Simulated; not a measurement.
# Simulated scanning tunnelling microscopy of two layers of 1T-CrO₂

Constant-current images of two layers of 1T-CrO₂, simulated with r²SCAN-D4, 24 × 24 k-points in the plane, at a sample bias of −0.8 V and +0.8 V. Heights count from the topmost atom.

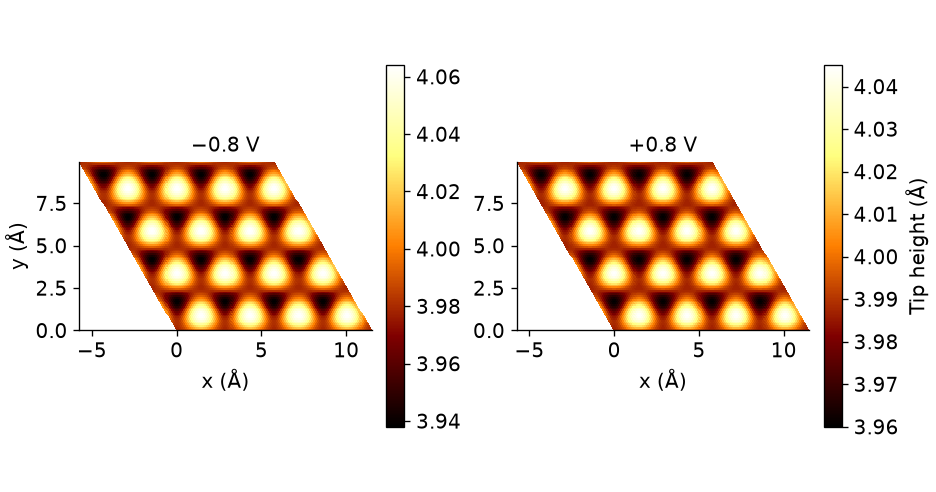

At −0.8 V, where electrons tunnel out of filled states of the sample, the tip stands highest over an O atom of the outermost layer, and its height varies by 0.13 Å. At +0.8 V, where electrons tunnel into empty states of the sample, the tip stands highest over an O atom of the outermost layer, and its height varies by 0.08 Å. Both polarities show the maximum at the same kind of site. The images rest on the density of states at the tip's centre (Tersoff–Hamann), without a real tip's shape or forces. Whether such a sheet can be made isn't tested here.

The run (SCF and DOS, r2SCAN-D4, spin-polarised, CrO2, 6 atoms, k-mesh 24×24×1, cutoff 500 eV) took 1.7 min on 4 threads of Arm Neoverse V2, shared host.
